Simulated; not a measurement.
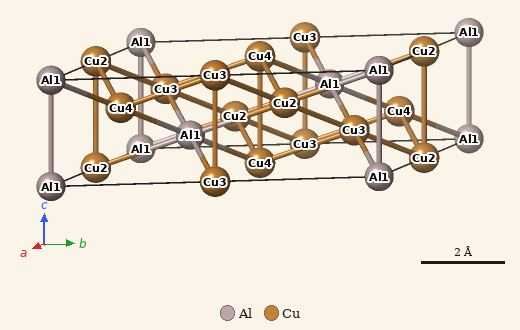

Fig. 1: The starting structure (ball-and-stick view of the cell 3 times as large as that of the calculation, set on its symmetry axes, seen slightly off an axis; atoms are numbered from 1 in the order of the input). Near neighbours in the crystal (not all of them lie inside the picture): Al has 2 Al at 2.60 Å and 6 Cu at 2.53 Å; Cu has 2 Al at 2.53 Å and 6 Cu at 2.53 to 2.60 Å.

# Run report: AlCu₃, geometry relaxation (part 1 of 2)

The run: geometry relaxation of AlCu₃ (4 atoms in the cell). Method and program: DFT PBE, scalar-relativistic, plane waves, PAW, no spin polarisation.

The structure was made by a generator, so it may or may not be a known phase. Figures and captions count atoms from 1; the log counts them from 0 in places.

The input
```yaml
crystal:
  lattice:
    - [4.1142099847, 2.3753402255, 0.8651720458]
    - [-4.1142099847, 2.3753402255, 0.8651720458]
    - [0.0, -4.750680501, 0.8651719085]
  atoms:
    - { symbol: Al, position: [0.0, 0.0, 0.0] }
    - { symbol: Cu, position: [0.5, 0.5, 0.0] }
    - { symbol: Cu, position: [0.0, 0.5, 0.5] }
    - { symbol: Cu, position: [0.5, 0.0, 0.5] }
basis:
  ecutwfc: 420
kpoints:
  mp_grid: { grid: [18, 18, 18] }
hamiltonian:
  xc: pbe
scf:
  occupations: { method: fermi_dirac, width: 0.15 }
output:
  forces: true
  stress: true
  eigenvalues: true
relax:
  adjacent_minimum: "off"
  f_tol: 0.001
  max_steps: 60
  cell: { stress_tol: 0.01 }
```

Run on 1 thread of Arm Neoverse V1, 24 GiB of memory available, shared host.

Launched with:
```bash
dft run input.yaml --threads 1 --pin off --max-ram 3072MiB --backend cpu --events-out ev --progress --plain --runs-dir out
```

Log
```
Engine: dft, aarch64-unknown-linux-gnu
Pseudopotentials: kind: paw
Pseudopotential: Al, paw, valence charge 3, recommended cutoff 420 eV (normal), Al.paw
Pseudopotential: Cu, paw, valence charge 19, recommended cutoff 420 eV (normal), Cu.paw
Functional definition: PBE
  parameter kappa = 0.804
  parameter beta = 0.06672455060314922
  exchange = pbe_x(kappa = kappa, mu = beta*pi^2/3)
  correlation = pbe_c(beta = beta)
Crystal: 4 atoms, lattice volume = 50.730 Å³
Basis set: ecut = 420 eV, 993 PW (Γ), exchange–correlation on 72×72×72 points (8 copies of the dense FFT grid, shifted against one another)
Bands: 36, of which v1, the nominal top of the filled ones, is band 30 counted from 1 (29 counted from 0)
Symmetry: 12 space group operations
Space group: R-3m (ITA 166), of the structure as read, at distance tolerance 3.7e-5 Å
k-points: 580 of 5832
Non-local potential: Al, projectors of the file, l = 0: 2, l = 1: 2, l = 2: 1
Non-local potential: Cu, projectors of the file, l = 0: 3, l = 1: 2, l = 2: 3, l = 3: 1
PAW form: soft (Blöchl's): semilocal exchange-correlation on the pseudo side does not see the compensation charge
PAW one-centre angular grid: Al, 110 points (default); XC on 64 Gauss nodes
PAW one-centre angular grid: Cu, 590 points (default); XC on 64 Gauss nodes
Initial density: superposition of atomic densities (neutral atoms: chi_scale 0, normalization atom), corrected by the library's trained network
Initial wavefunctions: pseudopotential atomic-orbital guess
Functional: x = pbe(κ = 0.804, μ = 0.2195149727645171), c = pbe(β = 0.06672455060314922)
SCF iter   1: F=—  HF=-20413.473926 eV  |F-HF|=—  |Δ(HF+E_count)|=         —  Δρ=4.10e-3  dr2=5.08e-3  ethr=1.77e-3  ⟨swp⟩=5.1  Hψ=71541  notcnv=0  defer=35
preconditioner: auto → Kerker (q_TF=auto, 2.806 Å⁻¹)  [metal: Δε(μ)=0.009 eV  Ē_g=8.509 eV  σ=0.150 eV  W_gap=0.01  n_scr=18 (ndim 8)  ℏωp=31.3 eV  f_vac=0.000  D(μ)=1.16/eV (n_scr^D=6)]
SCF iter   2: F=—  HF=-20413.473122 eV  |F-HF|=—  |Δ(HF+E_count)|=   8.04e-4  Δρ=1.11e-3  dr2=4.31e-4  ethr=8.47e-6  ⟨swp⟩=2.0  Hψ=35256  notcnv=0  defer=34
SCF iter   3: F=—  HF=-20413.473025 eV  |F-HF|=—  |Δ(HF+E_count)|=   9.72e-5  Δρ=7.67e-4  dr2=2.48e-4  ethr=7.18e-7  ⟨swp⟩=2.4  Hψ=37071  notcnv=0  defer=34
SCF iter   4: F=—  HF=-20413.472984 eV  |F-HF|=—  |Δ(HF+E_count)|=   4.07e-5  Δρ=1.84e-4  dr2=1.83e-5  ethr=4.14e-7  ⟨swp⟩=2.5  Hψ=28536  notcnv=0  defer=34
SCF iter   5: F=—  HF=-20413.472987 eV  |F-HF|=—  |Δ(HF+E_count)|=   2.57e-6  Δρ=6.58e-5  dr2=3.37e-6  ethr=3.04e-8  ⟨swp⟩=2.0  Hψ=30804  notcnv=0  defer=34
SCF iter   6: F=—  HF=-20413.472986 eV  |F-HF|=—  |Δ(HF+E_count)|=   7.75e-7  Δρ=1.16e-5  dr2=2.11e-7  ethr=5.61e-9  ⟨swp⟩=2.0  Hψ=25909  notcnv=0  defer=34
SCF iter   7: F=-20413.472986 eV  HF=-20413.472986 eV  |F-HF|=1.36e-8  |Δ(HF+E_count)|=   5.65e-8  Δρ=4.93e-6  dr2=2.12e-8  ethr=1.67e-10  ⟨swp⟩=4.6  Hψ=76784  notcnv=0
SCF 1 converged in 7 iterations: F = -20413.472986 eV  dr2 = 2.12e-8
  greatest PAW one-centre occupation: 1.000 electrons in one spin orbital (limit 2), on the Cu atom at site 3 (counted from 0), in its partial waves of l = 0
relax step   1: F+E_penalty+E_count = -20413.47298589 eV  Δ(F+E_penalty+E_count) = +0.000e0 eV  max|allowed force component| = 1.410e-28 eV/Å  Δτ_max = 0.0000 Å  P = +0.087 GPa  Ω = 50.730 Å³  (7 SCF iters, dr2 threshold 1.00e-7 eV, accepted)
Crystal: 4 atoms, lattice volume = 50.756 Å³
Initial density: handed on by an earlier stage of this run
Initial wavefunctions: those handed on with the density
iter 1 solved again at ethr=2.96e-8 eV; its pass at ethr=3.10e-3 eV (dr2=1.77e-5 eV) is discarded
SCF iter   1: F=—  HF=-20413.473048 eV  |F-HF|=—  |Δ(HF+E_count)|=         —  Δρ=2.00e-4  dr2=1.56e-5  ethr=2.96e-8  ⟨swp⟩=2.0  Hψ=88114  notcnv=0
preconditioner: auto → Kerker (q_TF=auto, 2.805 Å⁻¹)  [metal: Δε(μ)=0.011 eV  Ē_g=8.489 eV  σ=0.150 eV  W_gap=0.02  n_scr=18 (ndim 8)  ℏωp=31.3 eV  f_vac=0.000  D(μ)=1.17/eV (n_scr^D=6)]
SCF iter   2: F=—  HF=-20413.473050 eV  |F-HF|=—  |Δ(HF+E_count)|=   2.16e-6  Δρ=4.88e-5  dr2=1.55e-6  ethr=2.60e-8  ⟨swp⟩=2.2  Hψ=28569  notcnv=0
SCF iter   3: F=—  HF=-20413.473049 eV  |F-HF|=—  |Δ(HF+E_count)|=   4.94e-7  Δρ=3.89e-5  dr2=9.74e-7  ethr=2.59e-9  ⟨swp⟩=2.1  Hψ=32089  notcnv=0
iter 4 did not close the SCF: its close was put off for the readings that it lacked (scf_convergence_deferred on its scf_iter line)
SCF iter   4: F=-20413.473049 eV  HF=-20413.473049 eV  |F-HF|=2.50e-8  |Δ(HF+E_count)|=   1.55e-7  Δρ=1.05e-5  dr2=6.26e-8  ethr=1.62e-9  ⟨swp⟩=2.4  Hψ=28987  notcnv=0
iter 5 did not close the SCF: its close was put off for the readings that it lacked (scf_convergence_deferred on its scf_iter line)
SCF iter   5: F=-20413.473049 eV  HF=-20413.473049 eV  |F-HF|=1.35e-10  |Δ(HF+E_count)|=   3.04e-9  Δρ=2.83e-6  dr2=3.10e-9  ethr=1.04e-10  ⟨swp⟩=2.0  Hψ=30903  notcnv=0
SCF iter   6: F=-20413.473049 eV  HF=-20413.473049 eV  |F-HF|=5.24e-10  |Δ(HF+E_count)|=   1.95e-9  Δρ=5.94e-7  dr2=5.31e-10  ethr=5.17e-12  ⟨swp⟩=1.1  Hψ=54456  notcnv=0
SCF 2 converged in 6 iterations: F = -20413.473049 eV  dr2 = 5.31e-10
  greatest PAW one-centre occupation: 1.000 electrons in one spin orbital (limit 2), on the Cu atom at site 2 (counted from 0), in its partial waves of l = 0
relax step   2: F+E_penalty+E_count = -20413.47304925 eV  Δ(F+E_penalty+E_count) = -6.336e-5 eV  max|allowed force component| = 8.625e-29 eV/Å  Δτ_max = 0.0000 Å  P = +0.026 GPa  Ω = 50.756 Å³  energy of the carried Pulay correction = -1.627e-5 eV  (6 SCF iters, dr2 threshold 3.16e-7 eV, accepted)
Crystal: 4 atoms, lattice volume = 50.769 Å³
iter 1 solved again at ethr=8.42e-9 eV; its pass at ethr=3.10e-3 eV (dr2=5.05e-6 eV) is discarded
SCF iter   1: F=—  HF=-20413.473059 eV  |F-HF|=—  |Δ(HF+E_count)|=         —  Δρ=1.01e-4  dr2=4.02e-6  ethr=8.42e-9  ⟨swp⟩=2.1  Hψ=88186  notcnv=0
preconditioner: auto → Kerker (q_TF=auto, 2.805 Å⁻¹)  [metal: Δε(μ)=0.003 eV  Ē_g=8.488 eV  σ=0.150 eV  W_gap=0.00  n_scr=18 (ndim 8)  ℏωp=31.3 eV  f_vac=0.000  D(μ)=1.17/eV (n_scr^D=6)]
SCF iter   2: F=—  HF=-20413.473063 eV  |F-HF|=—  |Δ(HF+E_count)|=   3.91e-6  Δρ=3.41e-5  dr2=6.52e-7  ethr=6.70e-9  ⟨swp⟩=2.9  Hψ=31393  notcnv=0
SCF iter   3: F=—  HF=-20413.473062 eV  |F-HF|=—  |Δ(HF+E_count)|=   1.61e-7  Δρ=2.27e-5  dr2=3.15e-7  ethr=1.09e-9  ⟨swp⟩=2.1  Hψ=32050  notcnv=0
iter 4 did not close the SCF: its close was put off for the readings that it lacked (scf_convergence_deferred on its scf_iter line)
SCF iter   4: F=-20413.473062 eV  HF=-20413.473062 eV  |F-HF|=1.18e-8  |Δ(HF+E_count)|=   4.94e-8  Δρ=5.87e-6  dr2=2.28e-8  ethr=5.25e-10  ⟨swp⟩=2.4  Hψ=28815  notcnv=0
iter 5 did not close the SCF: its close was put off for the readings that it lacked (scf_convergence_deferred on its scf_iter line)
SCF iter   5: F=-20413.473062 eV  HF=-20413.473062 eV  |F-HF|=1.82e-11  |Δ(HF+E_count)|=   4.15e-9  Δρ=1.04e-6  dr2=6.59e-10  ethr=3.80e-11  ⟨swp⟩=2.1  Hψ=30790  notcnv=0
SCF iter   6: F=-20413.473062 eV  HF=-20413.473062 eV  |F-HF|=1.16e-10  |Δ(HF+E_count)|=  5.53e-10  Δρ=4.22e-7  dr2=1.79e-10  ethr=1.10e-12  ⟨swp⟩=1.1  Hψ=54652  notcnv=0
SCF 3 converged in 6 iterations: F = -20413.473062 eV  dr2 = 1.79e-10
relax step   3: F+E_penalty+E_count = -20413.47306244 eV  Δ(F+E_penalty+E_count) = -1.319e-5 eV  max|allowed force component| = 1.479e-29 eV/Å  Δτ_max = 0.0000 Å  P = -0.002 GPa  Ω = 50.769 Å³  energy of the carried Pulay correction = -2.374e-5 eV  (6 SCF iters, dr2 threshold 5.70e-8 eV, accepted)
Initial wavefunctions: pseudopotential atomic-orbital guess (no wavefunctions were taken with the density)
iter 1 solved again at ethr=7.27e-9 eV; its pass at ethr=3.10e-3 eV (dr2=4.36e-6 eV) is discarded
SCF iter   1: F=—  HF=-20413.473076 eV  |F-HF|=—  |Δ(HF+E_count)|=         —  Δρ=7.57e-5  dr2=6.14e-8  ethr=7.27e-9  ⟨swp⟩=3.1  Hψ=131129  notcnv=0
preconditioner: auto → Kerker (q_TF=auto, 2.805 Å⁻¹)  [metal: Δε(μ)=0.003 eV  Ē_g=8.487 eV  σ=0.150 eV  W_gap=0.00  n_scr=18 (ndim 8)  ℏωp=31.3 eV  f_vac=0.000  D(μ)=1.17/eV (n_scr^D=6)]
SCF iter   2: F=—  HF=-20413.473086 eV  |F-HF|=—  |Δ(HF+E_count)|=   9.92e-6  Δρ=3.85e-5  dr2=1.63e-8  ethr=1.02e-10  ⟨swp⟩=2.0  Hψ=30007  notcnv=0
SCF iter   3: F=—  HF=-20413.473088 eV  |F-HF|=—  |Δ(HF+E_count)|=   1.87e-6  Δρ=1.00e-6  dr2=1.71e-10  ethr=2.71e-11  ⟨swp⟩=1.0  Hψ=20880  notcnv=0
SCF iter   4: F=—  HF=-20413.473088 eV  |F-HF|=—  |Δ(HF+E_count)|=  1.53e-10  Δρ=2.46e-7  dr2=3.11e-11  ethr=1.00e-12  ⟨swp⟩=2.0  Hψ=30248  notcnv=0
SCF iter   5: F=—  HF=-20413.473088 eV  |F-HF|=—  |Δ(HF+E_count)|=  3.64e-12  Δρ=8.83e-8  dr2=5.94e-12  ethr=1.00e-12  ⟨swp⟩=1.0  Hψ=20880  notcnv=0
iter 6 did not close the SCF: its close was put off for the readings that it lacked (scf_convergence_deferred on its scf_iter line)
SCF iter   6: F=-20413.473088 eV  HF=-20413.473088 eV  |F-HF|=7.28e-12  |Δ(HF+E_count)|=  3.64e-12  Δρ=2.78e-8  dr2=5.32e-13  ethr=1.00e-12  ⟨swp⟩=1.0  Hψ=20880  notcnv=0
iter 7 did not close the SCF: its close was put off for the readings that it lacked (scf_convergence_deferred on its scf_iter line)
SCF iter   7: F=-20413.473088 eV  HF=-20413.473088 eV  |F-HF|=0.00e0  |Δ(HF+E_count)|=  3.64e-12  Δρ=1.28e-8  dr2=1.69e-13  ethr=1.00e-12  ⟨swp⟩=1.0  Hψ=20880  notcnv=0
iter 8 did not close the SCF: its close was put off for the readings that it lacked (scf_convergence_deferred on its scf_iter line)
SCF iter   8: F=-20413.473088 eV  HF=-20413.473088 eV  |F-HF|=0.00e0  |Δ(HF+E_count)|=  3.64e-12  Δρ=6.46e-9  dr2=2.04e-14  ethr=1.00e-12  ⟨swp⟩=1.0  Hψ=20880  notcnv=0
iter 9 did not close the SCF: its close was put off for the readings that it lacked (scf_convergence_deferred on its scf_iter line)
SCF iter   9: F=-20413.473088 eV  HF=-20413.473088 eV  |F-HF|=3.64e-12  |Δ(HF+E_count)|=  3.64e-12  Δρ=1.52e-9  dr2=1.52e-15  ethr=1.00e-12  ⟨swp⟩=1.0  Hψ=20880  notcnv=0
SCF iter  10: F=-20413.473088 eV  HF=-20413.473088 eV  |F-HF|=0.00e0  |Δ(HF+E_count)|=  3.64e-12  Δρ=2.96e-10  dr2=2.75e-17  ethr=1.00e-12  ⟨swp⟩=1.8  Hψ=50351  notcnv=0
SCF 4 converged in 10 iterations: F = -20413.473088 eV  dr2 = 2.75e-17
relax step   4: F+E_penalty+E_count = -20413.47308762 eV  Δ(F+E_penalty+E_count) = -2.518e-5 eV  max|allowed force component| = 1.910e-29 eV/Å  Δτ_max = 0.0000 Å  P = -0.003 GPa  Ω = 50.769 Å³  stress off target by 3.44e-3 GPa  SCF on the basis re-selected at this cell (its energy is not comparable with the rows above)  (10 SCF iters)
```

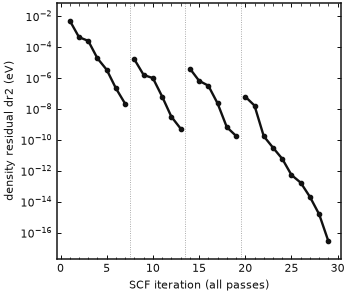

Fig. 2: Convergence of the self-consistent field: density residual dr2 against the SCF iteration. The dotted lines part the SCF passes of the relaxation: geometry steps, rejected trials and re-solves on a re-selected basis. The passes take 7, 6, 6 and 10 iterations.

The PBE cell relaxation behind this (4 atoms in its input) took 4.2 min of wall time on one thread of Arm Neoverse V1. The machine was shared with other jobs. The program was a development build.
